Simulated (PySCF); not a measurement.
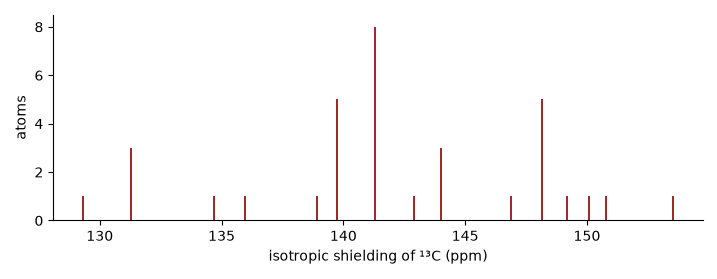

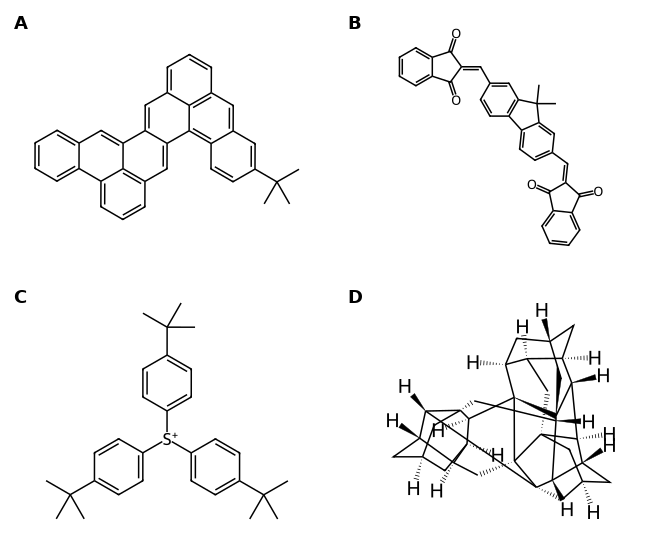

The sticks are computed shieldings of one of the molecules, for one fixed geometry (GFN2-xTB) with near-equal lines merged to their mean. Low shielding means a high chemical shift. Method: GIAO KT3/pcSseg-1 NMR shielding, non-relativistic, gas phase (PySCF 2.14.0).

Question: Match the spectrum to a structure.

Answer: D, `C1[C@H]2C[C@H]3[C@@H]4C[C@@]56C[C@H]7C[C@H]8[C@@H]5[C@@H]([C@H]14)[C@]1(C2)[C@H]2C[C@]45C[C@H]9C[C@@H]%10[C@H]%11C[C@]6([C@@](C7)([C@@H]82)[C@@H]4[C@H]%11C9)[C@]31[C@@H]%105`. Its 34 C atoms give lines at 129.3, 131.3 (3 atoms), 134.7, 135.9, 138.9, 139.7 (5 atoms), 141.3 (8 atoms), 142.9, 144.0 (3 atoms), 146.9, 148.2 (5 atoms), 149.2, 150.1, 150.8, 153.5 ppm.

Timing: 4 timed runs behind this (KT3/pcSseg-1 NMR shielding; inputs of 61 to 74 atoms) took 50 s to 3.9 min of wall time each, on 2 to 4 threads of various Arm Neoverse and Intel Xeon processors. The hosts were shared with other jobs.
